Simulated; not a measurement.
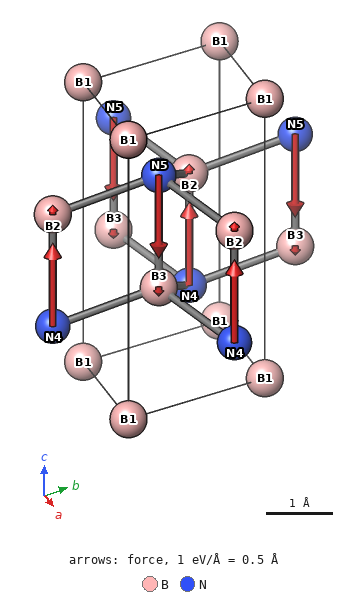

Starting geometry of crystalline B₃N₂ (built on the A-type sesquioxide_164 type) (coarse preliminary run) with the computed forces as red arrows. A ball-and-stick model of the cell of the calculation, seen slightly off an axis.

Case: anti-A-type sesquioxide type (P-3m1, No. 164).

All numbers below come from DFT PBE, scalar-relativistic, plane waves, PAW. Set-up: plane-wave cutoff 420 eV; k-point mesh 6 × 6 × 4; occupations gaussian; smearing width 0.1 eV; no spin polarisation; cell and atoms relaxed; force threshold 0.04 eV/Å; at most 70 steps.

Is this structure relaxed? If not, where do the atoms go?

Answer. It isn't relaxed: the largest force vector, on N atoms, is 2.71 eV/Å. The atoms end up moving mostly along the starting forces (cosine between the two patterns 0.99). The largest moves relative to the cell, 0.99 Å, are those of N4 and N5. N5 goes along −c. By element the largest moves are N 0.99 Å, B 0.29 Å. Cell: a = b 2.898 → 2.474 Å (−14.6 %), c 4.508 → 11.594 Å (+157.2 %). Volume +87.5 %. Among the contacts that change: B2–N4 1.803 → 3.933 Å, B1–N4 2.005 → 4.089 Å, B2–B3 2.123 → 4.185 Å, B1–B2 2.315 → 4.087 Å. Near contacts open: B2–N4 (1.80 → 3.93 Å), B3–N5 (1.80 → 3.93 Å). Bond angles that change, for instance: N4–B3–N4 112.3° → 120.0°, B3–N4–B3 112.3° → 120.0°. The space group stays P-3m1 (No. 164). The energy falls by 2108 meV per atom in 40 accepted moves (46 points after the start). The largest force component goes from 2.7 to 0.0053 eV/Å. The pressure goes from 14.08 to 0.09 GPa. The SCF was repeated 6 times at an unchanged geometry on a basis and grid sized afresh for the cell, which shifted the energy by 206 meV per atom at most.

Cost: the PBE cell relaxation behind this (5 atoms in its input) took 58 s on one thread of Arm Neoverse V1, with a peak memory of 0.32 GiB. Launch command: `dft run input.yaml --threads 1 --pin off --max-ram 2560MiB --backend cpu --events-out ev --progress --plain --runs-dir out`. The host was shared with other jobs. The program was a development build.
